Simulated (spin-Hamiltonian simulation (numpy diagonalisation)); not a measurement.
# Zeeman diagram of trapped hydrogen

Levels of a spin Hamiltonian for a trapped hydrogen atom with the field along y. Spin S = 1/2; g = 2.0018; A(¹H) = 1417 MHz.

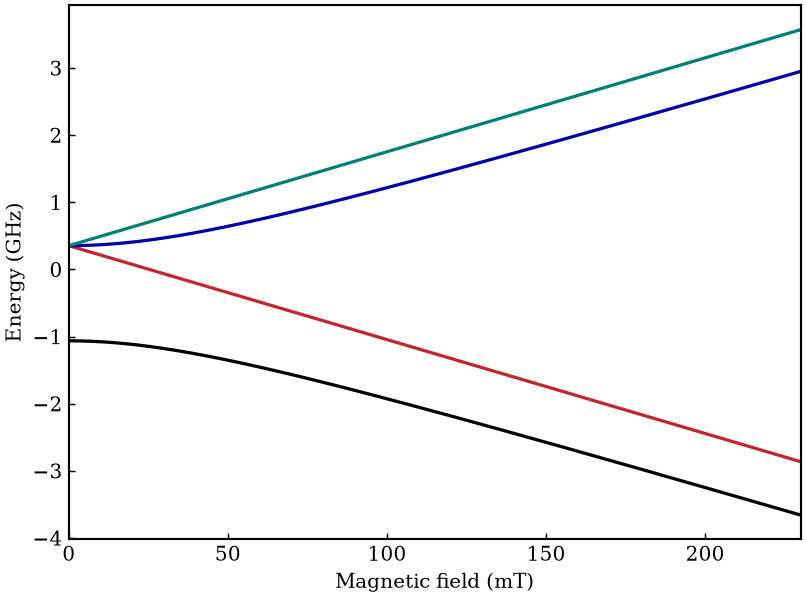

The diagram has 4 levels: 2S + 1 = 2 for the electron spin times 2I + 1 = 2 for the ¹H nucleus. At zero field they fall into two groups, 1420 MHz apart. The splitting comes from the hyperfine coupling alone. Towards strong fields the slopes approach ±g μ_B/2h = ±14.0 GHz/T.

Unless a measurement is named, the values are calculated.
